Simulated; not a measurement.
This input was run:

```
crystal:
  lattice:
    - [4.7232888408, 0.0, 0.0]
    - [0.0, 4.7232888408, 0.0]
    - [0.0, 0.0, 4.7232888408]
  atoms:
    - { symbol: Ti, position: [0.0, 0.0, 0.0], spin: 1.79 }
    - { symbol: Se, position: [0.5, 0.5, 0.5] }
    - { symbol: S, position: [0.0, 0.5, 0.5], spin: -0.14 }
    - { symbol: S, position: [0.5, 0.0, 0.5], spin: -0.14 }
    - { symbol: S, position: [0.5, 0.5, 0.0], spin: -0.14 }
basis:
  ecutwfc: 420
kpoints:
  mp_grid: { grid: [8, 8, 8] }
  band_path:
    path:
      - [[0.0, 0.0, 0.0], [0.0, 0.5, 0.0], [0.5, 0.5, 0.0], [0.0, 0.0, 0.0], [0.5, 0.5, 0.5], [0.0, 0.5, 0.0]]
      - [[0.5, 0.5, 0.5], [0.5, 0.5, 0.0]]
    npoints: 14
hamiltonian:
  xc: pbe
scf:
  occupations: { method: gaussian, width: 0.1 }
  n_extra_bands: 12
output:
  forces: true
  stress: true
  eigenvalues: true
  populations: true
  dos: { projected: true, de: 0.02, nscf_kmesh: { grid: [10, 10, 10] } }
  bader: true
  write_density: true
  write_potential: true
  elf: true
  volumetric_format: npy
magnetization:
  spin_polarized: true
checkpoint:
  read: start.run
  write: ck
  compress: false
  write_wavefunctions: false
  write_every: 100000
```

Command:
```bash
dft run input.yaml --threads 1 --pin off --max-ram 2560MiB --backend cpu --events-out ev --progress --plain --runs-dir out
```

What will the band structure and density of states look like? The path is Γ–X–M–Γ–R–X|R–M.

A metal: bands cross the Fermi level along this path. Bands cross the Fermi level on every line of the path. At X the nearest levels lie 0.09 eV below and 0.09 eV above the Fermi level. The density of states at the Fermi level is about 3.9 per eV and cell (mean within 0.25 eV), or 0.79 per atom.

The structure is an invented one, so it need not be a known or stable phase.

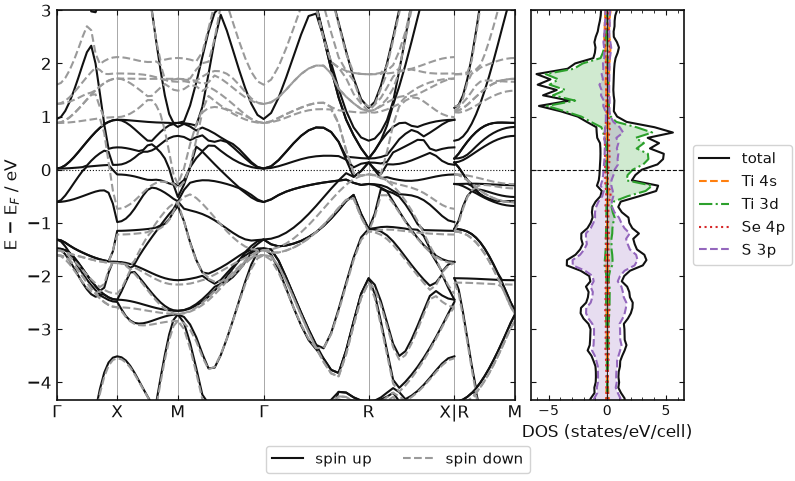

Band structure and density of states. Energies are counted from the Fermi level. The partial curves are projected on Löwdin-orthogonalised atomic shells. Spin-down states are drawn negative.

Run time: the calculation behind this (5 atoms in its input, 2 SCF iterations) took 92 s on one thread of Intel Xeon Platinum 8259CL (Skylake/Cascade Lake), with a peak memory of 0.6 GiB. The host was shared, and the program was a development build.
